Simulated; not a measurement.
## CH₈BN: molecular dynamics (part 1 of 3)

CH₈BN, computed with RKS PBE/def2-SVP.

It belongs to a series of runs on one base structure; here: dynamics from the highest image of the converged band. Figures and captions count atoms from 1; the log counts them from 0 in places.

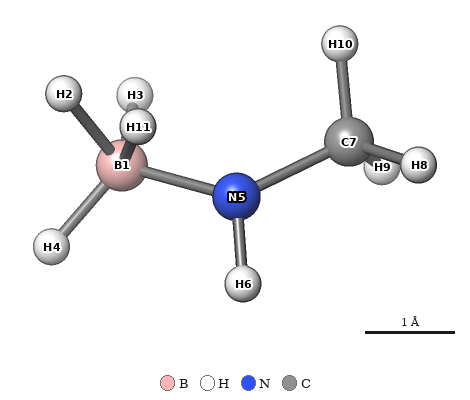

*The starting structure (ball-and-stick view, seen at a tilt; atoms are numbered from 1 in the order of the input).*

### The input
```yaml
crystal:
  periodic: [false, false, false]
  atoms:
    - { symbol: B, position_ang: [-0.027062, -0.335039, 0.202846] }
    - { symbol: H, position_ang: [-0.951444, 0.303758, 1.046407] }
    - { symbol: H, position_ang: [0.962283, 0.357911, 0.376966] }
    - { symbol: H, position_ang: [-0.603683, -0.286861, -0.870261] }
    - { symbol: "N", position_ang: [0.006054, -1.750096, 0.870159] }
    - { symbol: H, position_ang: [-0.396524, -2.496034, 0.299648] }
    - { symbol: C, position_ang: [1.149624, -2.160436, 1.666312] }
    - { symbol: H, position_ang: [0.96162, -3.133207, 2.166677] }
    - { symbol: H, position_ang: [2.090454, -2.249434, 1.071447] }
    - { symbol: H, position_ang: [1.343822, -1.413124, 2.46353] }
    - { symbol: H, position_ang: [-0.838843, -0.644639, 1.286969] }
basis:
  gaussian: { orbitals: def2-SVP }
hamiltonian:
  xc: pbe
md:
  timestep: 0.5
  n_steps: 200
  ensemble: nve
  temperature: 300.0
  initial_velocities: maxwell_boltzmann
  seed: 9358
```

Launched with:
```bash
dft run input.yaml --threads 2 --pin off --max-ram 3072MiB --backend cpu --events-out ev --progress --plain --runs-dir out
```

### The program's output
```
Engine: dft, aarch64-unknown-linux-gnu
Functional definition: PBE
  parameter kappa = 0.804
  parameter beta = 0.06672455060314922
  exchange = pbe_x(kappa = kappa, mu = beta*pi^2/3)
  correlation = pbe_c(beta = beta)
948 factors; their error is unknown
mean field evaluation 1: about -3316.6833 eV, gradient 5.7e1 eV
mean field evaluation 2: about -3296.7719 eV, gradient 1.0e2 eV
mean field evaluation 4: about -3324.7995 eV, gradient 5.8e0 eV
mean field evaluation 8: about -3324.8354 eV, gradient 2.7e-1 eV
mean field evaluation 16: about -3324.8356 eV, gradient 1.3e-5 eV
mean field -3324.83556295 eV, -122.1854532838 hartree, gradient 1.3e-5 eV, S^2 0.000000; 0 other end points of the search recorded, 0 dependent functions left out
the calculation of the forces begins
reference -3324.83559625 eV, -122.1854545076 hartree; 13, 13 occupied and 69, 69 virtual orbitals, 948 factors
md step     0: t =     0.00 fs  T =   300.0 K  F+E_penalty+E_count = -3324.83556295 eV  E_kin = 0.349002 eV  conserved = -3324.48656095 eV  (26 SCF iters)
these checks for a lower state are left out or cut short: starts, cluster_reference, orbital_swaps, neighbouring_geometries, increment
948 factors; their error is unknown
mean field -3324.82240662 eV, -122.1849697977 hartree, gradient 2.0e-5 eV, S^2 0.000000; 0 other end points of the search recorded, 0 dependent functions left out
the calculation of the forces begins
reference -3324.82243990 eV, -122.1849710206 hartree; 13, 13 occupied and 69, 69 virtual orbitals, 948 factors
md step     1: t =     0.50 fs  T =   288.8 K  F+E_penalty+E_count = -3324.82240662 eV  E_kin = 0.335930 eV  conserved = -3324.48647638 eV  (29 SCF iters)
[... from here on the SCF iterations and repeated set-up lines of each step are left out, up to the last step ...]
md step     2: t =     1.00 fs  T =   257.4 K  F+E_penalty+E_count = -3324.78534029 eV  E_kin = 0.299452 eV  conserved = -3324.48588804 eV  (29 SCF iters)
md step     3: t =     1.50 fs  T =   214.2 K  F+E_penalty+E_count = -3324.73412159 eV  E_kin = 0.249179 eV  conserved = -3324.48494213 eV  (29 SCF iters)
md step     4: t =     2.00 fs  T =   171.7 K  F+E_penalty+E_count = -3324.68374334 eV  E_kin = 0.199727 eV  conserved = -3324.48401612 eV  (29 SCF iters)
md step     5: t =     2.50 fs  T =   141.9 K  F+E_penalty+E_count = -3324.64861531 eV  E_kin = 0.165071 eV  conserved = -3324.48354401 eV  (29 SCF iters)
md step     6: t =     3.00 fs  T =   131.0 K  F+E_penalty+E_count = -3324.63608923 eV  E_kin = 0.152368 eV  conserved = -3324.48372074 eV  (29 SCF iters)
md step     7: t =     3.50 fs  T =   136.8 K  F+E_penalty+E_count = -3324.64355975 eV  E_kin = 0.159196 eV  conserved = -3324.48436335 eV  (29 SCF iters)
md step     8: t =     4.00 fs  T =   151.3 K  F+E_penalty+E_count = -3324.66110842 eV  E_kin = 0.176034 eV  conserved = -3324.48507428 eV  (29 SCF iters)
md step     9: t =     4.50 fs  T =   165.0 K  F+E_penalty+E_count = -3324.67741784 eV  E_kin = 0.191897 eV  conserved = -3324.48552071 eV  (29 SCF iters)
md step    10: t =     5.00 fs  T =   171.4 K  F+E_penalty+E_count = -3324.68493767 eV  E_kin = 0.199361 eV  conserved = -3324.48557679 eV  (29 SCF iters)
md step    11: t =     5.50 fs  T =   169.1 K  F+E_penalty+E_count = -3324.68206692 eV  E_kin = 0.196774 eV  conserved = -3324.48529272 eV  (29 SCF iters)
md step    12: t =     6.00 fs  T =   161.4 K  F+E_penalty+E_count = -3324.67259732 eV  E_kin = 0.187792 eV  conserved = -3324.48480579 eV  (29 SCF iters)
md step    13: t =     6.50 fs  T =   154.2 K  F+E_penalty+E_count = -3324.66366756 eV  E_kin = 0.179394 eV  conserved = -3324.48427360 eV  (29 SCF iters)
md step    14: t =     7.00 fs  T =   154.3 K  F+E_penalty+E_count = -3324.66330146 eV  E_kin = 0.179471 eV  conserved = -3324.48383051 eV  (29 SCF iters)
md step    15: t =     7.50 fs  T =   167.4 K  F+E_penalty+E_count = -3324.67827055 eV  E_kin = 0.194715 eV  conserved = -3324.48355537 eV  (29 SCF iters)
md step    16: t =     8.00 fs  T =   197.2 K  F+E_penalty+E_count = -3324.71281509 eV  E_kin = 0.229356 eV  conserved = -3324.48345918 eV  (29 SCF iters)
md step    17: t =     8.50 fs  T =   244.9 K  F+E_penalty+E_count = -3324.76842267 eV  E_kin = 0.284914 eV  conserved = -3324.48350832 eV  (29 SCF iters)
md step    18: t =     9.00 fs  T =   310.0 K  F+E_penalty+E_count = -3324.84433177 eV  E_kin = 0.360659 eV  conserved = -3324.48367255 eV  (27 SCF iters)
md step    19: t =     9.50 fs  T =   390.3 K  F+E_penalty+E_count = -3324.93805832 eV  E_kin = 0.454093 eV  conserved = -3324.48396524 eV  (29 SCF iters)
md step    20: t =    10.00 fs  T =   482.1 K  F+E_penalty+E_count = -3325.04535198 eV  E_kin = 0.560903 eV  conserved = -3324.48444879 eV  (28 SCF iters)
md step    21: t =    10.50 fs  T =   579.6 K  F+E_penalty+E_count = -3325.15950498 eV  E_kin = 0.674309 eV  conserved = -3324.48519609 eV  (28 SCF iters)
md step    22: t =    11.00 fs  T =   674.3 K  F+E_penalty+E_count = -3325.27059284 eV  E_kin = 0.784389 eV  conserved = -3324.48620358 eV  (28 SCF iters)
md step    23: t =    11.50 fs  T =   755.3 K  F+E_penalty+E_count = -3325.36591772 eV  E_kin = 0.878662 eV  conserved = -3324.48725525 eV  (28 SCF iters)
md step    24: t =    12.00 fs  T =   812.9 K  F+E_penalty+E_count = -3325.43351946 eV  E_kin = 0.945722 eV  conserved = -3324.48779775 eV  (28 SCF iters)
md step    25: t =    12.50 fs  T =   845.0 K  F+E_penalty+E_count = -3325.47010104 eV  E_kin = 0.983012 eV  conserved = -3324.48708925 eV  (28 SCF iters)
md step    26: t =    13.00 fs  T =   864.3 K  F+E_penalty+E_count = -3325.49050752 eV  E_kin = 1.005531 eV  conserved = -3324.48497627 eV  (28 SCF iters)
md step    27: t =    13.50 fs  T =   898.1 K  F+E_penalty+E_count = -3325.52766862 eV  E_kin = 1.044776 eV  conserved = -3324.48289234 eV  (28 SCF iters)
md step    28: t =    14.00 fs  T =   969.6 K  F+E_penalty+E_count = -3325.61118027 eV  E_kin = 1.128014 eV  conserved = -3324.48316610 eV  (28 SCF iters)
md step    29: t =    14.50 fs  T =  1074.6 K  F+E_penalty+E_count = -3325.73631215 eV  E_kin = 1.250091 eV  conserved = -3324.48622091 eV  (28 SCF iters)
md step    30: t =    15.00 fs  T =  1177.6 K  F+E_penalty+E_count = -3325.85969856 eV  E_kin = 1.370000 eV  conserved = -3324.48969851 eV  (28 SCF iters)
md step    31: t =    15.50 fs  T =  1238.1 K  F+E_penalty+E_count = -3325.93161455 eV  E_kin = 1.440380 eV  conserved = -3324.49123441 eV  (28 SCF iters)
md step    32: t =    16.00 fs  T =  1236.5 K  F+E_penalty+E_count = -3325.92905675 eV  E_kin = 1.438520 eV  conserved = -3324.49053673 eV  (28 SCF iters)
md step    33: t =    16.50 fs  T =  1179.8 K  F+E_penalty+E_count = -3325.86124843 eV  E_kin = 1.372563 eV  conserved = -3324.48868503 eV  (29 SCF iters)
md step    34: t =    17.00 fs  T =  1090.3 K  F+E_penalty+E_count = -3325.75514548 eV  E_kin = 1.268376 eV  conserved = -3324.48676910 eV  (29 SCF iters)
md step    35: t =    17.50 fs  T =   992.2 K  F+E_penalty+E_count = -3325.63957227 eV  E_kin = 1.154239 eV  conserved = -3324.48533287 eV  (29 SCF iters)
md step    36: t =    18.00 fs  T =   904.5 K  F+E_penalty+E_count = -3325.53670543 eV  E_kin = 1.052242 eV  conserved = -3324.48446335 eV  (29 SCF iters)
md step    37: t =    18.50 fs  T =   839.2 K  F+E_penalty+E_count = -3325.46028906 eV  E_kin = 0.976248 eV  conserved = -3324.48404153 eV  (29 SCF iters)
md step    38: t =    19.00 fs  T =   802.2 K  F+E_penalty+E_count = -3325.41712091 eV  E_kin = 0.933197 eV  conserved = -3324.48392364 eV  (27 SCF iters)
md step    39: t =    19.50 fs  T =   795.2 K  F+E_penalty+E_count = -3325.40908685 eV  E_kin = 0.925062 eV  conserved = -3324.48402504 eV  (29 SCF iters)
md step    40: t =    20.00 fs  T =   816.7 K  F+E_penalty+E_count = -3325.43441438 eV  E_kin = 0.950076 eV  conserved = -3324.48433876 eV  (29 SCF iters)
md step    41: t =    20.50 fs  T =   862.1 K  F+E_penalty+E_count = -3325.48783123 eV  E_kin = 1.002913 eV  conserved = -3324.48491834 eV  (29 SCF iters)
md step    42: t =    21.00 fs  T =   923.2 K  F+E_penalty+E_count = -3325.55986811 eV  E_kin = 1.074023 eV  conserved = -3324.48584481 eV  (29 SCF iters)
md step    43: t =    21.50 fs  T =   987.4 K  F+E_penalty+E_count = -3325.63584363 eV  E_kin = 1.148671 eV  conserved = -3324.48717293 eV  (29 SCF iters)
md step    44: t =    22.00 fs  T =  1037.2 K  F+E_penalty+E_count = -3325.69542383 eV  E_kin = 1.206590 eV  conserved = -3324.48883376 eV  (29 SCF iters)
md step    45: t =    22.50 fs  T =  1052.0 K  F+E_penalty+E_count = -3325.71430187 eV  E_kin = 1.223837 eV  conserved = -3324.49046440 eV  (29 SCF iters)
md step    46: t =    23.00 fs  T =  1013.7 K  F+E_penalty+E_count = -3325.67052502 eV  E_kin = 1.179324 eV  conserved = -3324.49120144 eV  (29 SCF iters)
md step    47: t =    23.50 fs  T =   918.3 K  F+E_penalty+E_count = -3325.55802019 eV  E_kin = 1.068245 eV  conserved = -3324.48977552 eV  (29 SCF iters)
md step    48: t =    24.00 fs  T =   789.8 K  F+E_penalty+E_count = -3325.40447181 eV  E_kin = 0.918827 eV  conserved = -3324.48564497 eV  (29 SCF iters)
md step    49: t =    24.50 fs  T =   683.3 K  F+E_penalty+E_count = -3325.27585123 eV  E_kin = 0.794894 eV  conserved = -3324.48095706 eV  (28 SCF iters)
md step    50: t =    25.00 fs  T =   655.2 K  F+E_penalty+E_count = -3325.24218656 eV  E_kin = 0.762262 eV  conserved = -3324.47992497 eV  (29 SCF iters)
md step    51: t =    25.50 fs  T =   717.2 K  F+E_penalty+E_count = -3325.31809768 eV  E_kin = 0.834294 eV  conserved = -3324.48380390 eV  (29 SCF iters)
md step    52: t =    26.00 fs  T =   822.5 K  F+E_penalty+E_count = -3325.44580010 eV  E_kin = 0.956855 eV  conserved = -3324.48894516 eV  (29 SCF iters)
md step    53: t =    26.50 fs  T =   905.8 K  F+E_penalty+E_count = -3325.54543948 eV  E_kin = 1.053801 eV  conserved = -3324.49163888 eV  (29 SCF iters)
md step    54: t =    27.00 fs  T =   927.1 K  F+E_penalty+E_count = -3325.56991006 eV  E_kin = 1.078505 eV  conserved = -3324.49140548 eV  (29 SCF iters)
md step    55: t =    27.50 fs  T =   882.4 K  F+E_penalty+E_count = -3325.51615545 eV  E_kin = 1.026554 eV  conserved = -3324.48960177 eV  (29 SCF iters)
md step    56: t =    28.00 fs  T =   790.9 K  F+E_penalty+E_count = -3325.40756026 eV  E_kin = 0.920083 eV  conserved = -3324.48747743 eV  (29 SCF iters)
md step    57: t =    28.50 fs  T =   678.6 K  F+E_penalty+E_count = -3325.27510672 eV  E_kin = 0.789478 eV  conserved = -3324.48562908 eV  (27 SCF iters)
md step    58: t =    29.00 fs  T =   569.9 K  F+E_penalty+E_count = -3325.14723940 eV  E_kin = 0.663026 eV  conserved = -3324.48421315 eV  (29 SCF iters)
md step    59: t =    29.50 fs  T =   484.1 K  F+E_penalty+E_count = -3325.04643554 eV  E_kin = 0.563201 eV  conserved = -3324.48323430 eV  (28 SCF iters)
md step    60: t =    30.00 fs  T =   434.7 K  F+E_penalty+E_count = -3324.98845132 eV  E_kin = 0.505747 eV  conserved = -3324.48270436 eV  (29 SCF iters)
md step    61: t =    30.50 fs  T =   429.0 K  F+E_penalty+E_count = -3324.98179446 eV  E_kin = 0.499108 eV  conserved = -3324.48268649 eV  (29 SCF iters)
md step    62: t =    31.00 fs  T =   467.1 K  F+E_penalty+E_count = -3325.02665596 eV  E_kin = 0.543381 eV  conserved = -3324.48327523 eV  (29 SCF iters)
md step    63: t =    31.50 fs  T =   540.7 K  F+E_penalty+E_count = -3325.11355086 eV  E_kin = 0.629004 eV  conserved = -3324.48454703 eV  (29 SCF iters)
md step    64: t =    32.00 fs  T =   632.6 K  F+E_penalty+E_count = -3325.22243109 eV  E_kin = 0.735947 eV  conserved = -3324.48648437 eV  (28 SCF iters)
md step    65: t =    32.50 fs  T =   717.5 K  F+E_penalty+E_count = -3325.32349036 eV  E_kin = 0.834652 eV  conserved = -3324.48883872 eV  (28 SCF iters)
md step    66: t =    33.00 fs  T =   765.8 K  F+E_penalty+E_count = -3325.38176192 eV  E_kin = 0.890848 eV  conserved = -3324.49091409 eV  (28 SCF iters)
md step    67: t =    33.50 fs  T =   753.8 K  F+E_penalty+E_count = -3325.36844112 eV  E_kin = 0.876980 eV  conserved = -3324.49146110 eV  (28 SCF iters)
md step    68: t =    34.00 fs  T =   679.2 K  F+E_penalty+E_count = -3325.27947465 eV  E_kin = 0.790195 eV  conserved = -3324.48927949 eV  (28 SCF iters)
md step    69: t =    34.50 fs  T =   572.7 K  F+E_penalty+E_count = -3325.15121289 eV  E_kin = 0.666291 eV  conserved = -3324.48492211 eV  (28 SCF iters)
md step    70: t =    35.00 fs  T =   488.1 K  F+E_penalty+E_count = -3325.04944592 eV  E_kin = 0.567839 eV  conserved = -3324.48160674 eV  (29 SCF iters)
md step    71: t =    35.50 fs  T =   464.7 K  F+E_penalty+E_count = -3325.02288833 eV  E_kin = 0.540647 eV  conserved = -3324.48224086 eV  (29 SCF iters)
md step    72: t =    36.00 fs  T =   496.3 K  F+E_penalty+E_count = -3325.06305941 eV  E_kin = 0.577336 eV  conserved = -3324.48572305 eV  (28 SCF iters)
md step    73: t =    36.50 fs  T =   541.4 K  F+E_penalty+E_count = -3325.11853135 eV  E_kin = 0.629793 eV  conserved = -3324.48873816 eV  (28 SCF iters)
md step    74: t =    37.00 fs  T =   560.2 K  F+E_penalty+E_count = -3325.14129718 eV  E_kin = 0.651662 eV  conserved = -3324.48963481 eV  (28 SCF iters)
md step    75: t =    37.50 fs  T =   536.7 K  F+E_penalty+E_count = -3325.11313998 eV  E_kin = 0.624308 eV  conserved = -3324.48883215 eV  (28 SCF iters)
md step    76: t =    38.00 fs  T =   477.1 K  F+E_penalty+E_count = -3325.04233043 eV  E_kin = 0.555029 eV  conserved = -3324.48730104 eV  (27 SCF iters)
md step    77: t =    38.50 fs  T =   399.2 K  F+E_penalty+E_count = -3324.95008164 eV  E_kin = 0.464367 eV  conserved = -3324.48571429 eV  (29 SCF iters)
md step    78: t =    39.00 fs  T =   322.9 K  F+E_penalty+E_count = -3324.85998984 eV  E_kin = 0.375594 eV  conserved = -3324.48439556 eV  (29 SCF iters)
md step    79: t =    39.50 fs  T =   265.6 K  F+E_penalty+E_count = -3324.79240379 eV  E_kin = 0.308928 eV  conserved = -3324.48347590 eV  (29 SCF iters)
md step    80: t =    40.00 fs  T =   239.7 K  F+E_penalty+E_count = -3324.76184179 eV  E_kin = 0.278833 eV  conserved = -3324.48300877 eV  (28 SCF iters)
md step    81: t =    40.50 fs  T =   251.7 K  F+E_penalty+E_count = -3324.77579505 eV  E_kin = 0.292768 eV  conserved = -3324.48302753 eV  (29 SCF iters)
md step    82: t =    41.00 fs  T =   301.3 K  F+E_penalty+E_count = -3324.83403188 eV  E_kin = 0.350463 eV  conserved = -3324.48356917 eV  (28 SCF iters)
md step    83: t =    41.50 fs  T =   381.1 K  F+E_penalty+E_count = -3324.92805334 eV  E_kin = 0.443391 eV  conserved = -3324.48466242 eV  (28 SCF iters)
md step    84: t =    42.00 fs  T =   476.8 K  F+E_penalty+E_count = -3325.04094302 eV  E_kin = 0.554697 eV  conserved = -3324.48624632 eV  (28 SCF iters)
md step    85: t =    42.50 fs  T =   568.1 K  F+E_penalty+E_count = -3325.14887340 eV  E_kin = 0.660879 eV  conserved = -3324.48799417 eV  (28 SCF iters)
md step    86: t =    43.00 fs  T =   634.1 K  F+E_penalty+E_count = -3325.22677845 eV  E_kin = 0.737654 eV  conserved = -3324.48912422 eV  (29 SCF iters)
md step    87: t =    43.50 fs  T =   663.4 K  F+E_penalty+E_count = -3325.26035705 eV  E_kin = 0.771771 eV  conserved = -3324.48858637 eV  (29 SCF iters)
md step    88: t =    44.00 fs  T =   665.7 K  F+E_penalty+E_count = -3325.26054607 eV  E_kin = 0.774419 eV  conserved = -3324.48612721 eV  (29 SCF iters)
md step    89: t =    44.50 fs  T =   671.7 K  F+E_penalty+E_count = -3325.26495608 eV  E_kin = 0.781447 eV  conserved = -3324.48350878 eV  (28 SCF iters)
md step    90: t =    45.00 fs  T =   712.1 K  F+E_penalty+E_count = -3325.31169704 eV  E_kin = 0.828390 eV  conserved = -3324.48330728 eV  (29 SCF iters)
```

The PBE/def2-SVP dynamics run behind this (11 atoms in its input) took 3.9 min of wall time on 2 threads of Arm Neoverse V1, with a peak memory of 0.11 GiB. The host was shared with other jobs. The program was a development build.
